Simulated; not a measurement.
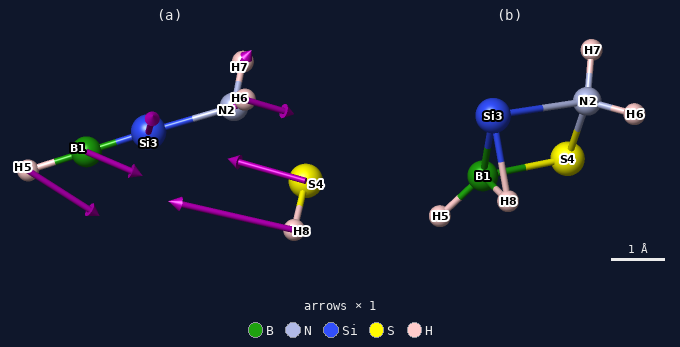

The structure of BSiNH$_{4}$S before (left) and after (right) a relaxation, at one scale. The purple arrows give the displacements, at their true length.

Style: ball-and-stick. Shown face on.

It is one of the separated reactants of a reaction.

Theory: RKS PBE-D4/def2-SVP. Settings: force threshold 0.03 eV/Å; at most 250 steps.

What changed between the two?

H8 moves most after the best rigid fit: 2.54 Å. By element the largest moves are H 2.54 Å, S 1.65 Å, Si 1.25 Å, B 1.19 Å, N 0.27 Å. Near-neighbour distances that change, for instance: B1–H8 4.237 → 1.457 Å, B1–S4 4.242 → 1.863 Å, Si3–H8 3.347 → 1.680 Å, S4–H8 1.344 → 2.572 Å. New bonds form: B1–H8 (4.24 → 1.46 Å), B1–S4 (4.24 → 1.86 Å), Si3–H8 (3.35 → 1.68 Å). Bonds break: S4–H8 (1.34 → 2.57 Å). Bond angles that change, for instance: B1–Si3–N2 178.3° → 75.1°, Si3–B1–H5 179.8° → 138.0°, Si3–N2–H6 108.6° → 118.6°. After 35 accepted moves (36 points after the start) the energy has fallen by 12.693 eV. The largest force component goes from 35 to 0.024 eV/Å. The line search rejected the trial step at point 34 of the run.

Time and hardware: the run behind this (8 atoms in its input) needed 92 s of wall time on 2 threads of Intel Xeon Platinum 8259CL. Command: `dft run in.yaml --threads 2 --pin off --events-out ev --progress --plain --max-ram 4352MiB`. The host was shared, and the program was a development build.
